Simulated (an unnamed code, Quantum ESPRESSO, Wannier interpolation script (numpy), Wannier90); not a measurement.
## Spin Hall response of honeycomb sheet of GaSb

How well does honeycomb sheet of GaSb turn a charge current into a spin current?

Main program and level: unnamed code; PBE, plane waves, spinors with spin–orbit coupling; Wannier interpolation.

### 1. The starting structure

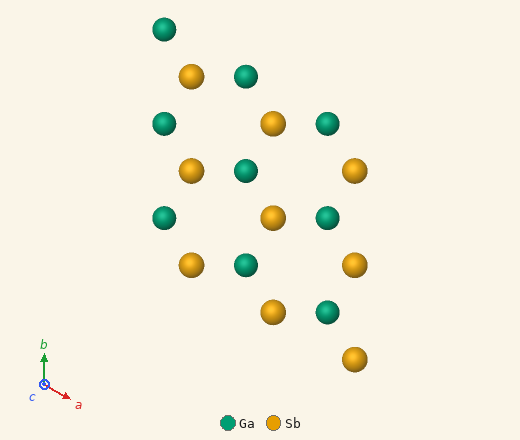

The cell as given, from above (gallium teal, antimony orange). 3×3×1 cells are drawn.

The cell holds 2 atoms: 1 Ga and 1 Sb. Its edges and angles: a = 4.400 Å, b = 4.400 Å, c = 13.600 Å, α = 90.0°, β = 90.0°, γ = 120.0°. own sheet built from covalent radii, 13 A of vacuum; start for a relaxation. Vacuum lies along c.

Structure file:

```cif
data_structure
_symmetry_space_group_name_H-M 'P 1'
_symmetry_Int_Tables_number 1
_cell_length_a 4.3996
_cell_length_b 4.3996
_cell_length_c 13.6000
_cell_angle_alpha 90.000
_cell_angle_beta 90.000
_cell_angle_gamma 120.000
_cell_volume 227.98
loop_
_atom_site_label
_atom_site_type_symbol
_atom_site_fract_x
_atom_site_fract_y
_atom_site_fract_z
_atom_site_occupancy
Ga1 Ga 0.33333 0.66667 0.52206 1
Sb2 Sb 0.66667 0.33333 0.47794 1
```

 

### 2. Coarse relaxation

The built sheet is only a guess, so atoms and in-plane cell are relaxed first, cheaply: no spin–orbit coupling and a coarse mesh. The height of the cell is held.

input.yaml reads:

```yaml
crystal:
  lattice:
    - [4.39958, 0.0, 0.0]
    - [-2.19979, 3.810148, 0.0]
    - [0.0, 0.0, 13.6]
  atoms:
    - { symbol: Ga, position: [0.33333333, 0.66666667, 0.52205882] }
    - { symbol: Sb, position: [0.66666667, 0.33333333, 0.47794118] }
kpoints:
  mp_grid: { grid: [5, 5, 1] }
scf:
  occupations: { method: fermi_dirac, width: 0.05 }
  max_iter: 100
hamiltonian:
  xc: pbe
relax:
  adjacent_minimum: "off"
  f_tol: 0.05
  max_steps: 40
  cell: { fix: [c, alpha, beta] }
```

Launch:

```console
> dft run input.yaml --threads 4 --pin off --max-ram 10240MiB --backend cpu --events-out ev --progress --plain --runs-dir out
```

Numbers of over 12 decimals in the logs are rounded to 6 here.

The program printed:

```text
Engine: dft, aarch64-unknown-linux-gnu
Pseudopotentials: kind: paw
Pseudopotential: Ga, paw, valence charge 13, recommended cutoff 420 eV (normal), Ga.paw
Pseudopotential: Sb, paw, valence charge 15, recommended cutoff 420 eV (normal), Sb.paw
Functional definition: PBE
  parameter kappa = 0.804
  parameter beta = 0.066725
  exchange = pbe_x(kappa = kappa, mu = beta*pi^2/3)
[...]
--- Relaxed structure (3 steps of the walk, 3 accepted, 1 SCFs on fresh bases) ---
  F+E_penalty+E_count = -10267.02898411 eV   max|allowed force component| = 1.814e-2 eV/Å   (the final SCF, on the basis selected at the relaxed cell)
  cell:  # Å, volume = 225.9504 Å³
    - [4.379977, 0.0, 0]
    - [-2.189988, 3.793171, 0]
    - [0, 0, 13.6]
  atoms:
    - { symbol: Ga, position: [0.333333, 0.666667, 0.525406] }
    - { symbol: Sb, position: [0.666667, 0.333333, 0.474594] }
[key lines of the parts left out:]
SCF converged after 6 iterations
Free energy (F): -10267.028984 eV
Fermi energy:    -1.448291 eV
P = ⅓ Tr σ = 0.0032 GPa (0.032 kbar)
```

It took 2.1 s on 4 threads of Arm Neoverse V2, shared host; peak memory 0.45 GiB.

Step by step:

```csv
step,energy less that of the first step (eV),largest force component (eV/Å),pressure (GPa),volume (Å³)
1,0.0000,0.2146,0.01,227.98
2,-0.0063,0.1701,-0.06,224.92
3,-0.0112,0.0182,0.00,225.95
4*,-0.0111,0.0181,0.00,225.95
```

Relaxation steps marked * repeat the geometry before them on a plane-wave basis chosen anew for their cell, so energy and pressure can jump there.

Forces are held to the 6 operations that the run works with; a distortion that breaks them can't arise in this run.

```csv
cell as run,before,after,change
a (Å),4.400,4.380,-0.4 %
b (Å),4.400,4.380,-0.4 %
```

The atoms that moved most (Å, along periodic axes as changes of fractional coordinates times the final cell, across vacuum about the mean position):

| atom | dx | dy | dz | length |
| --- | --- | --- | --- | --- |
| Ga1 | 0.000 | 0.000 | 0.046 | 0.046 |
| Sb2 | 0.000 | 0.000 | -0.046 | 0.046 |

The relaxed structure:

```
Ga Sb
1.0
     4.37998    0.00000    0.00000
    -2.18999    3.79317    0.00000
     0.00000    0.00000   13.60000
Ga Sb
1 1
Direct
  0.33333 0.66667 0.52541
  0.66667 0.33333 0.47459
```

### 3. Relaxation

A finer mesh and a tighter force limit carry the relaxation on; a new start also renews the basis for the changed cell.

input.yaml reads:

```yaml
crystal:
  lattice:
    - [4.3799769341, 0.0, 0.0]
    - [-2.1899884671, 3.7931712929, 0.0]
    - [0.0, 0.0, 13.6]
  atoms:
    - { symbol: Ga, position: [0.3333333333, 0.6666666667, 0.5254061279] }
    - { symbol: Sb, position: [0.6666666667, 0.3333333333, 0.4745938721] }
kpoints:
  mp_grid: { grid: [6, 6, 1] }
scf:
  occupations: { method: fermi_dirac, width: 0.05 }
  max_iter: 100
hamiltonian:
  xc: pbe
relax:
  adjacent_minimum: "off"
  f_tol: 0.01
  max_steps: 60
  cell: { fix: [c, alpha, beta] }
```

The program printed:

```text
[...]
Crystal: 2 atoms, lattice volume = 225.950 Å³
Basis set: ecut = 420 eV, 4431 PW (Γ), exchange–correlation on 60×60×192 points (8 copies of the dense FFT grid, shifted against one another)
Bands: 18, of which v1, the nominal top of the filled ones, is band 14 counted from 1 (13 counted from 0)
Symmetry: 6 space group operations
[...]
k-points: 7 of 36 (time reversal used)
[...]
0.000000      -0.002875       0.000000
       -0.000000       0.000000      -0.001225
  P = ⅓ Tr σ = -0.0023 GPa (-0.023 kbar)
--- Relaxed structure (3 steps of the walk, 3 accepted, 1 SCFs on fresh bases) ---
[...]
cell:  # Å, volume = 225.5513 Å³
    - [4.376106, 2.8841911878599312e-11, 0]
    - [-2.188053, 3.789819, 0]
    - [0, 0, 13.6]
  atoms:
    - { symbol: Ga, position: [0.333333, 0.666667, 0.525648] }
    - { symbol: Sb, position: [0.666667, 0.333333, 0.474352] }
[key lines of the parts left out:]
SCF converged after 5 iterations
Free energy (F): -10267.055518 eV
Fermi energy:    -1.414046 eV
```

Run time: 2.4 s. Hardware: 4 threads; peak memory 0.46 GiB; 8.4 s of CPU time.

Little changed from the start: no atom moved by 0.005 Å and no cell edge by 0.1 %.

### 4. Self-consistent run

A spin Hall current needs spin–orbit coupling here, so the states are spinors from the start. The run fixes the density and the energy scale for the windows of the Wannier step. A path through the zone is solved too, as a test for the model.

input.yaml reads:

```yaml
crystal:
  lattice:
    - [4.3761064153, 0.0, 0.0]
    - [-2.1880532077, 3.7898193253, 0.0]
    - [0.0, 0.0, 13.6]
  atoms:
    - { symbol: Ga, position: [0.3333333333, 0.6666666667, 0.5256483233] }
    - { symbol: Sb, position: [0.6666666667, 0.3333333333, 0.4743516767] }
kpoints:
  mp_grid: { grid: [6, 6, 1] }
  band_path:
    path:
      - [0.0, 0.0, 0.0]
      - [0.5, 0.0, 0.0]
      - [0.3333333333, 0.3333333333, 0.0]
      - [0.0, 0.0, 0.0]
    npoints: 15
scf:
  occupations: { method: fermi_dirac, width: 0.05 }
  n_extra_bands: 10
  max_iter: 120
hamiltonian:
  xc: pbe
magnetization:
  noncollinear: true
  spin_orbit: true
output:
  write_bands: true
  eigenvalues: true
checkpoint:
  write: ck
```

The program printed:

```text
[...]
non-collinear run that drives no moment, with spin-orbit: no starting moment large enough to seed its density (crystal.atoms[].spin), no starting occupations that ask for one, no magnetisation constraint and no magnetic field, so the semilocal B_xc is pinned to zero
Crystal: 2 atoms, lattice volume = 225.551 Å³
Basis set: ecut = 420 eV, 4419 PW (Γ)
Bands: 38, of which v1, the nominal top of the filled ones, is band 28 counted from 1 (27 counted from 0)
Symmetry: 6 space group operations + 6 with time reversal
[...]
k-points: 7 of 36 (time reversal used)
Projection manifold: j_resolved (fully-relativistic pseudo-atomic orbitals)
[...]
SCF iter   1: F=—  HF=-10269.690668 eV  |F-HF|=—  |Δ(HF+E_count)|=         —  Δρ=1.35e-2  dr2=5.95e-1  dr2_m=0.00e0 (ungated)  ethr=2.10e-3  |M|=0.00e0 ∫|m|=0.00e0 μB  |m|>n=0.0e0 m-floor=0.0e0 τ_xc=0.0e0  β_m=0.30  ⟨swp⟩=1.7  Hψ=1932  notcnv=0
[...]
spin=Noncollinear: Resta preconditioning applied to the charge; magnetization (m_x, m_y, m_z) channels mix plain (no charge-response kernel on spin).
SCF iter   2: F=—  HF=-10269.591288 eV  |F-HF|=—  |Δ(HF+E_count)|=   9.94e-2  Δρ=9.03e-3  dr2=2.06e-1  dr2_m=0.00e0 (ungated)  ethr=2.10e-3  |M|=0.00e0 ∫|m|=0.00e0 μB  |m|>n=0.0e0 m-floor=0.0e0 τ_xc=0.0e0  β_m=0.48  ⟨swp⟩=3.7  Hψ=356  notcnv=0  defer=1
[...]
SCF iter   8: F=-10269.552683 eV  HF=-10269.552683 eV  |F-HF|=4.36e-8  |Δ(HF+E_count)|=   1.28e-6  Δρ=3.88e-6  dr2=2.82e-8  dr2_m=0.00e0 (ungated)  ethr=3.57e-10  |M|=0.00e0 ∫|m|=0.00e0 μB  |m|>n=0.0e0 m-floor=0.0e0 τ_xc=0.0e0  ⟨swp⟩=11.3  Hψ=1113  notcnv=0
SCF 1 converged in 8 iterations: F = -10269.552683 eV  dr2 = 2.82e-8
[...]
NSCF: frozen V_eff on 46 k-points
SCF converged after 8 iterations
Magnetization: |M| = 0.0000 μB,  M = (+0.0000, +0.0000, +0.0000) μB
Absolute magnetization: 0.0000 μB (∫|m|)
  site 0: m = (+0.0000, +0.0000, +0.0000) μB, |m| = 0.0000 μB  (R = 1.08 Å)
  site 1: m = (+0.0000, +0.0000, +0.0000) μB, |m| = 0.0000 μB  (R = 1.08 Å)
Free energy (F): -10269.552683 eV
[...]
Internal energy: -10269.552628 eV  (E = F + TS)
E sigma→0 (E₀):  -10269.552655 eV
Entropy (-TS):   -0.000055 eV (-0.027 meV/atom)
Fermi energy:    -1.335077 eV
[...]
--- Band table (eV; the first three rows and the last of 7) ---
  k-point 0: bands = [... 24 lower, -2.1172, -2.1172, -1.6696, -1.6696, -1.0019, -1.0019, 1.1289, 1.1289, ... 6 higher]
  k-point 1: bands = [... 24 lower, -3.3300, -3.0615, -2.3282, -2.2763, 0.1966, 0.3853, 1.2156, 1.2325, ... 6 higher]
  k-point 2: bands = [... 24 lower, -3.1218, -2.9904, -2.7972, -2.7793, -0.1510, -0.0166, 0.8637, 0.8768, ... 6 higher]
  k-point 6: bands = [... 24 lower, -4.7375, -4.5104, -1.9058, -1.8665, -0.6054, -0.5245, 2.8695, 2.9016, ... 6 higher]
```

The job ended after 14 s (4 threads; peak memory 1 GiB).

The column dr2 measures how far the density is from self-consistency, as an energy; F and HF (Harris–Foulkes) agree once it is small.

Read from the output:

```
Fermi energy                      : -1.335 eV
gap, the smaller of mesh and path : 0.668 eV
```

The run, held to time reversal, converged; its Fermi energy lies at -1.34 eV on this program's zero.

### 5. Topological invariants

The run restarts from the converged density, follows the filled states over planes of the zone, and reads parities where the symmetry of the state allows it.

input.yaml, the sections that differ from step 4:

```yaml
kpoints:
  mp_grid: { grid: [6, 6, 1] }
checkpoint:
  read: ck
output:
  topological_invariants: true
# crystal, scf, hamiltonian, magnetization: as in step 4
```

The program printed:

```text
[...]
Crystal: 2 atoms, lattice volume = 225.551 Å³
Basis set: ecut = 420 eV, 4419 PW (Γ)
Bands: 38, of which v1, the nominal top of the filled ones, is band 28 counted from 1 (27 counted from 0)
Symmetry: 6 space group operations + 6 with time reversal
[...]
k-points: 7 of 36 (time reversal used)
[...]
--- Topological invariants of the lowest 28 bands, as many as the electrons (of this functional, at the state reached) ---
  two sampled axes: the sheet's index is ν = 0
  bands 28 and 29 are separated throughout the plane, as estimated from the states at the SCF's k-points
  smallest direct gap kept (no minimum is searched for): 0.6677 eV, known to 2.7e-4 eV, at k = (0.0000, 0.0000, 0.0000) in reciprocal vectors
  plane       ν
  k3 = 0      0
[key lines of the parts left out:]
Converged-ψ floor refinement (derivative, response, wavefunction or occupation consumer): ⟨swp⟩=6.3  Hψ=1881  notcnv=0
SCF converged after 3 iterations
Magnetization: |M| = 0.0000 μB,  M = (+0.0000, +0.0000, +0.0000) μB
Free energy (F): -10269.552683 eV
Fermi energy:    -1.335018 eV
```

The job ended after 12 s (4 threads; peak memory 1 GiB; 46 s of CPU time).

Planes of the zone:

```csv
normal,place,result
b3,centre,ν = 0
```

The Z₂ index is 0: no edge states are protected by time reversal.

### 6. Wannier functions

Hall sums need up to millions of k-points, far too many to solve directly. Wannier functions carry the Hamiltonian from a coarse mesh to any point. States in the frozen window are kept exactly on the mesh, and the wide outer window gives the s and p orbitals states to project on.

Trial orbitals: Ga 4s, Ga 4p, Sb 5s and Sb 5p (16 spinor functions). The windows are counted from the Fermi energy of the run before: outer to 11.0 eV above it, frozen to 3.3 eV.

input.yaml: that of step 5 with these lines changed.

```diff
@@ -22,2 +22,10 @@
 output:
-  topological_invariants: true
+  wannier:
+    kmesh: [4, 4, 1]
+    projections:
+      - { species: Ga, l: s, shell: 4 }
+      - { species: Ga, l: p, shell: 4 }
+      - { species: Sb, l: s, shell: 5 }
+      - { species: Sb, l: p, shell: 5 }
+    seedname: w
+    disentanglement: { window: [-11.85, 9.62], frozen_window: [-11.85, 2.0] }
```

The program printed:

```text
[...]
Crystal: 2 atoms, lattice volume = 225.551 Å³
Basis set: ecut = 420 eV, 4419 PW (Γ)
Bands: 38, of which v1, the nominal top of the filled ones, is band 28 counted from 1 (27 counted from 0)
Symmetry: 6 space group operations + 6 with time reversal
[...]
k-points: 7 of 36 (time reversal used)
Projection manifold: j_resolved (fully-relativistic pseudo-atomic orbitals)
[...]
SCF iter   3: F=-10269.552683 eV  HF=-10269.552683 eV  |F-HF|=6.34e-9  |Δ(HF+E_count)|=   2.55e-8  Δρ=1.28e-6  dr2=3.68e-9  dr2_m=0.00e0 (ungated)  ethr=5.22e-11  |M|=0.00e0 ∫|m|=0.00e0 μB  |m|>n=0.0e0 m-floor=0.0e0 τ_xc=0.0e0  ⟨swp⟩=1.0  Hψ=616  notcnv=0
SCF 1 converged in 3 iterations: F = -10269.552683 eV  dr2 = 3.68e-9
[...]
the Wannier pass solved 6 of the 16 points of its mesh, and has the states at the others by symmetry: states obtained by the crystal's operations at points that were solved too leave a residual of 1.12e-13 eV (read by the count's bands and the next), within 6.67e-6 eV
[...]
SCF converged after 3 iterations
Magnetization: |M| = 0.0000 μB,  M = (+0.0000, +0.0000, +0.0000) μB
Absolute magnetization: 0.0000 μB (∫|m|)
  site 0: m = (+0.0000, +0.0000, +0.0000) μB, |m| = 0.0000 μB  (R = 1.08 Å)
  site 1: m = (+0.0000, +0.0000, +0.0000) μB, |m| = 0.0000 μB  (R = 1.08 Å)
Free energy (F): -10269.552683 eV
[...]
Internal energy: -10269.552628 eV  (E = F + TS)
E sigma→0 (E₀):  -10269.552655 eV
Entropy (-TS):   -0.000055 eV (-0.027 meV/atom)
Fermi energy:    -1.335018 eV
[...]
--- Band table (eV; the first three rows and the last of 7) ---
  k-point 0: bands = [... 24 lower, -2.1172, -2.1172, -1.6696, -1.6696, -1.0018, -1.0018, 1.1289, 1.1289, ... 6 higher]
  k-point 1: bands = [... 24 lower, -3.3299, -3.0614, -2.3281, -2.2763, 0.1967, 0.3853, 1.2156, 1.2326, ... 6 higher]
  k-point 2: bands = [... 24 lower, -3.1217, -2.9903, -2.7971, -2.7793, -0.1510, -0.0165, 0.8638, 0.8769, ... 6 higher]
  k-point 6: bands = [... 24 lower, -4.7374, -4.5103, -1.9057, -1.8664, -0.6054, -0.5245, 2.8696, 2.9016, ... 6 higher]
```

Elapsed: 17 s, on 4 threads; peak memory 0.98 GiB.

The run wrote the overlaps, projections and energies for the next step.

### 7. Berry-phase sums

Now the model is summed over the zone. Several meshes show the convergence; the finer ones use the symmetry of the state to skip equivalent points.

A script picks the subspace from the projections, lowers the spread by a short descent, and takes spin and orbital operators from the orthonormalised projections. Pairs of states closer than 0.02 eV are damped in the spin and orbital sums (the key broadening serves the optics alone). Meshes are rounded to multiples of the Wannier mesh, and the results are averaged over the point group, which imposes its zeros and equalities. The tops of the windows are set anew from the energies on the Wannier mesh. The cell holds 13.6 Å along the normal, vacuum included. Logs give S/cm of that cell; tables and results give the sheet's conductance, and components with a current or field along the normal have no meaning.

berry.in reads:

```
seed = w
model = projections
fermi_energy = -1.33576
temperature = 100
threads = 4
meshes = 44 44 1  92 92 1  140 140 1
reduce_mesh = true
outer_window = -11.85 9.38
frozen_window = -11.85 2.00
subspace_iterations = 15
spread_steps = 150
start = atomic
broadening = 0.1
plane = -0.5 -0.5 -0.0  1 0 0  0 1 0
plane_points = 61
bands_file = bands.tsv
path = 0 0 0  0.5 -0 -0  0.33333333 0.33333333 -0  0 0 0
check_window = 1.83
```

Launch:

```console
> python berry.py berry.in
```

The program printed:

```text
Wannier interpolation of Berry-phase quantities

 bands 62, functions 16, k-points 16 (4 4 1), neighbours 8
 states in the outer window: 36 to 40; frozen: 10 to 12
 subspace: Omega_I = 29.4460 A^2 after 15 iterations; least singular value of the projections 3.58e-01; spread descent 41 steps; share on the trial orbitals 0.9743
 total spread 36.6422 A^2
   n      centre (A)                     spread (A^2)
   1    0.0000    2.6032    6.5392     2.3086
   2    0.0000    2.6032    6.5392     2.3086
   3    0.0000    3.0232    7.7591     2.3616
   4    0.0000    3.0232    7.7591     2.3616
   5    0.0000    2.7915    7.3059     3.0226
   6    0.0000    2.7915    7.3059     3.0226
[...]
sums are averaged over 12 operations of the point group (6 with time reversal)

 bands on the path within 1.83 eV of the Fermi level: miss against the run's own, r.m.s. 57.2 meV, largest 277 meV (423 levels)
 model ready after 0 s

 anomalous Hall conductivity at the Fermi level (S/cm)
   mesh            T = 0: yz          zx          xy    |  T: yz          zx          xy       seconds   points summed
   44   44    1          0.0         0.0         0.0  |         0.0         0.0         0.0       0.3      1936
   92   92    1          0.0         0.0         0.0  |         0.0         0.0         0.0       0.2       896
  140  140    1          0.0         0.0         0.0  |         0.0         0.0         0.0       0.3      1920
 mesh 44 44 1: spin Hall z:xy x:yz y:zx       0.2       1.7       1.7; orbital    -362.8     210.3      70.0; Nernst   0.000   0.000   0.000
 mesh 92 92 1: spin Hall z:xy x:yz y:zx       0.2       1.6       1.6; orbital    -371.3     211.2      70.3; Nernst   0.000   0.000   0.000
 mesh 140 140 1: spin Hall z:xy x:yz y:zx       0.2       1.6       1.6; orbital    -371.3     211.2      70.4; Nernst   0.000   0.000   0.000
 largest part removed by the averaging on the shifted mesh 44 44 1 (noise of model and mesh): ahc 0, shc 0, ohc 9

 at the Fermi level, T = 100 K: states below 8.000, density of states 0.000 /eV a cell
[...]
plasma energies xx yy zz (eV):    0.000    0.000    0.000
[...]
spin Hall conductivity ((hbar/e) S/cm); rows current, columns field
   x         0.1        0.0        0.0
             0.0       -0.1        1.6
             0.0       -1.6        0.0
   y         0.0       -0.1       -1.6
            -0.1        0.0        0.0
             1.6        0.0        0.0
   z         0.0        0.2        0.0
            -0.2        0.0        0.0
             0.0        0.0        0.0
 orbital (atom-centred) Hall conductivity ((hbar/e) S/cm); rows current, columns field
   x       177.5        0.0        0.0
             0.0     -177.5      211.2
             0.0      -70.4        0.0
   y         0.0     -177.5     -211.2
          -177.5        0.0        0.0
            70.4        0.0        0.0
   z         0.0     -371.3        0.0
           371.3        0.0        0.0
             0.0        0.0        0.0
[...]
curvature map on 61 x 61 points: largest |Omega| x y z (A^2)        1.1        1.4       24.3

 done after 2 s
```

The job ended after 2.1 s (4 threads; peak memory 0.1 GiB; 4.3 s of CPU time).

The model misses the run's bands near the Fermi energy by more than 50 meV r.m.s. or 400 meV, so its sums are not taken as properties.

This step gave:

```
least singular value of the projections            : 0.3578
miss along the path near the Fermi energy, r.m.s.  : 0.05716 eV
miss along the path near the Fermi energy, largest : 0.2775 eV
```

### 8. Results

| Quantity | Value |
| --- | --- |
| Hall conductivities | none obtained |

**Reading.** No Hall value is taken from this chain: the model missed its limits, as told above.

[Logs and program files are shortened in this print: banners, set-up blocks, solver, clock and traceback lines can be left out without a mark of their own.]

[Logs are printed without paths, hosts, clocks, repeated set-up lines and the standing remarks that a program may print on its own settings, such as how far it seeks lower states.]

[Hosts, paths, dates, database ids (printed as entryN), source tags and the programs' standing remarks are cut or masked in the printed files.]

[Where a cell is said to come from a database of computed structures, the database is the Materials Project.]

[Lattice constants of own cells that a recipe calls measured were typed without a cited source.]

[This study's Quantum ESPRESSO runs used version 7.5.]
